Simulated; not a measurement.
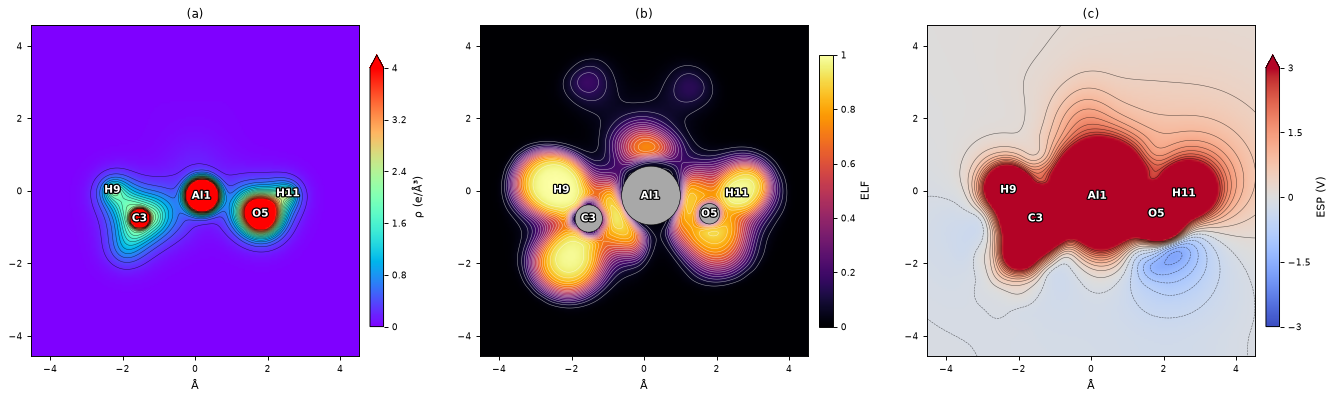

Figure 1: CH$_{7}$AlOSi. (a) electron density; (b) ELF; (c) molecular electrostatic potential on the plane of atoms C3, Al1 and O5. Grey discs cover the atomic cores in the ELF map.

A transition-state structure; geometry: PBE0-D4/def2-TZVP.

All numbers below come from RKS PBE0-D4/def2-TZVPP.

The calculation's input:

```
crystal:
  periodic: [false, false, false]
  atoms:
    - {symbol: Al, position_ang: [-0.870013, 0.455533, 0.562787]}
    - {symbol: Si, position_ang: [1.210833, -1.071458, -0.144689]}
    - {symbol: C, position_ang: [-1.274557, 1.024166, -1.130459]}
    - {symbol: H, position_ang: [0.472764, 0.383200, -0.589663]}
    - {symbol: O, position_ang: [-0.696231, 0.999473, 2.154114]}
    - {symbol: H, position_ang: [1.183557, -1.777621, 1.170072]}
    - {symbol: H, position_ang: [0.855233, -2.012547, -1.232936]}
    - {symbol: H, position_ang: [2.595620, -0.564821, -0.324037]}
    - {symbol: H, position_ang: [-1.139613, 0.249944, -1.888457]}
    - {symbol: H, position_ang: [-1.912262, 1.833869, -1.483846]}
    - {symbol: H, position_ang: [-0.425331, 0.480362, 2.907214]}
basis:
  gaussian: {orbitals: def2-TZVPP}
hamiltonian: {xc: pbe0, dispersion: d4}
output: {orbitals: {seedname: orbitals}}
```

Run with:

```sh
dft run in.yaml --threads 4 --pin off --events-out ev --progress --plain --max-ram 9574MiB
```

**Interpret the plot.**

The section cuts through Al, C, O and H sites.
Al–O (1.69 Å): the density is about 0.91 e/Å³ at the midpoint; the ELF peaks at about 0.90 in the valence shell of O, 0.6 Å from its nucleus, and is about 0.35 at the midpoint.
C–Al (1.83 Å): ρ at the midpoint is about 0.82 e/Å³; the ELF peaks at about 0.90 between the atoms; a shared but strongly polarised pair.
O–H (0.95 Å): ρ is about 3.8 e/Å³ halfway; the ELF climbs to about 1 towards the hydrogen, as it does in any bond to H; an ordinary covalent bond to hydrogen.
C–H (1.09 Å): the density is about 1.9 e/Å³ at the midpoint; the ELF climbs to about 1 towards the hydrogen; a covalent bond by its length.
The ELF also peaks beside O5, away from the bonds: lone-pair regions.
Outside the dense part of the molecule the potential is most negative (−1.7 V) near O5.

The PBE0-D4/def2-TZVPP run behind this (11 atoms in its input) took 2.8 s (wall time) on 4 threads of Arm Neoverse V1. The host was shared, so the time is rough. The program was a development build.
